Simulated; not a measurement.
A series of calculations on CH6Sn

Part 1: Relaxation

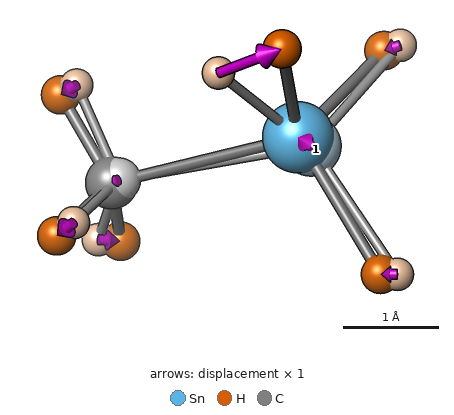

A relaxation of CH6Sn. The starting structure is drawn faded, the final one solid; purple arrows show the displacements, at their true length. The two geometries are superimposed by the best rigid fit.

A ball-and-stick model, seen at a tilt.

The run was meant to prepare an end point of a later path (reaction) calculation, from a guessed geometry; whether the relaxed structure still is that end point isn't judged here.

These are results of an electronic-structure code, RKS B3LYP/def2-SVP, not measurements. Set-up: no spin polarisation; force threshold 0.03 eV/Å; at most 50 steps.

Q: What happened in the run?

A: The atom that moves furthest after the best rigid fit is an H atom (0.81 Å). Largest moves by element: H 0.81 Å, Sn 0.21 Å, C 0.09 Å. Some distances before and after: C–Sn 2.144 → 2.171 Å, H–Sn 1.714 → 1.723 Å, C–H 1.103 → 1.099 Å. Among the angles between lasting bonds that change: H–Sn–C 74.6° → 109.6°, Sn–C–H 120.2° → 110.2°, C–Sn–H 117.5° → 110.4°. Over 5 accepted moves (6 points after the start) the energy falls by 0.652 eV. Largest force component: 1.3 eV/Å at the start, 0.01 eV/Å at the end. The line search rejected the trial step at point 5 of the run, counted from 0. The run took 11 s on 2 threads of Arm Neoverse V1, with other jobs on the host, peak memory 0.13 GiB.

Part 2: Relaxation

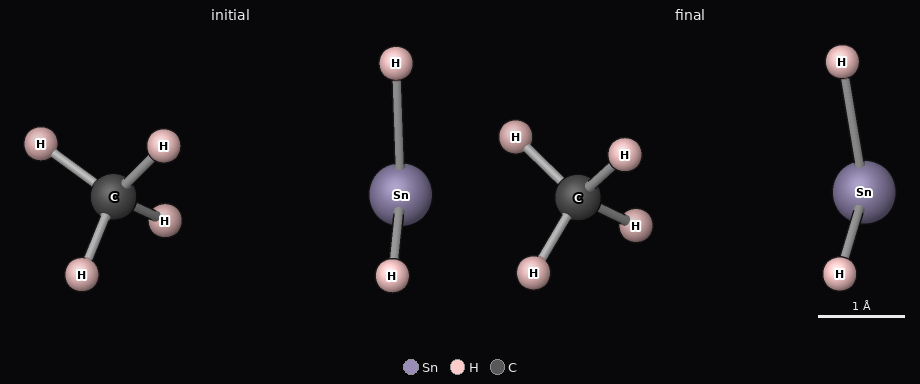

The structure of CH₆Sn before (left) and after (right) a relaxation, at one scale.

The picture is a ball-and-stick view, seen at a tilt.

The run was meant to prepare an end point of a later path (reaction) calculation, from a guessed geometry; whether the relaxed structure still is that end point isn't judged here.

All numbers below come from RKS B3LYP/def2-SVP. Set-up: no spin polarisation; force threshold 0.03 eV/Å; at most 50 steps.

Summarise the run.

Answer. The energy falls by 0.34 kcal/mol in 5 geometry steps. The largest force component goes from 0.13 to 0.016 eV/Å. An H atom moves most after the best rigid fit: 0.19 Å. By element the largest moves are H 0.19 Å, Sn 0.09 Å, C 0.07 Å.

Limits of the set-up: the start holds two separate molecules, 2.9 Å apart at their closest, whose relative position is a soft coordinate and is computed without a dispersion correction.

Part 3: Path

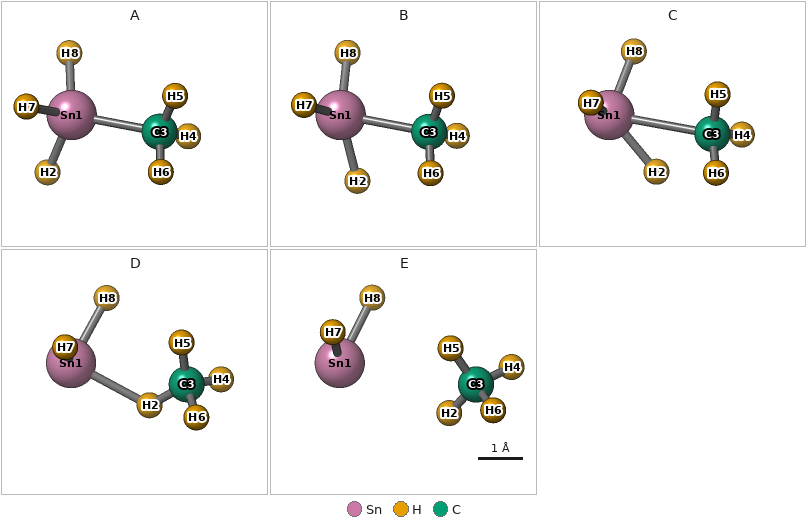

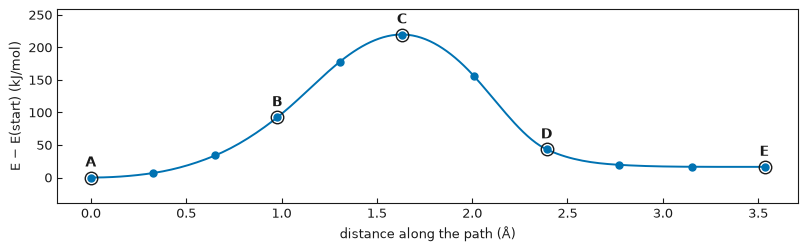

NEB run on CH6Sn. Images are numbered from 0 (start) to 10 (end). Frames A to E are images 0, 3, 5, 7, 10. Style: ball-and-stick. Shown from a free direction.

Computed with an electronic-structure code, RKS B3LYP/def2-SVP. Run with 9 movable images; climbing image; force threshold 0.05 eV/Å; iteration limit 60; starting path through a guess of the saddle point.

Describe the mechanism and the energy profile.

Answer. Breaking: Sn1–C3 (2.17 → 2.54 at the top → 3.34 Å), Sn1–H2 (1.72 → 1.72 at the top → 2.81 Å). Forming: H2–C3 (3.19 → 1.84 at the top → 1.10 Å). The highest point, image 5, lies 219.8 kJ/mol above the start and 203.4 kJ/mol above the end; the end is at +16.5 kJ/mol relative to the start. The band converged in 23 iterations. The largest component of the band force went from 3.5 to 0.032 eV/Å. The climbing image converged on the top of the path. Its vibrational analysis gives one imaginary mode (1081i cm⁻¹), as a transition state must have.
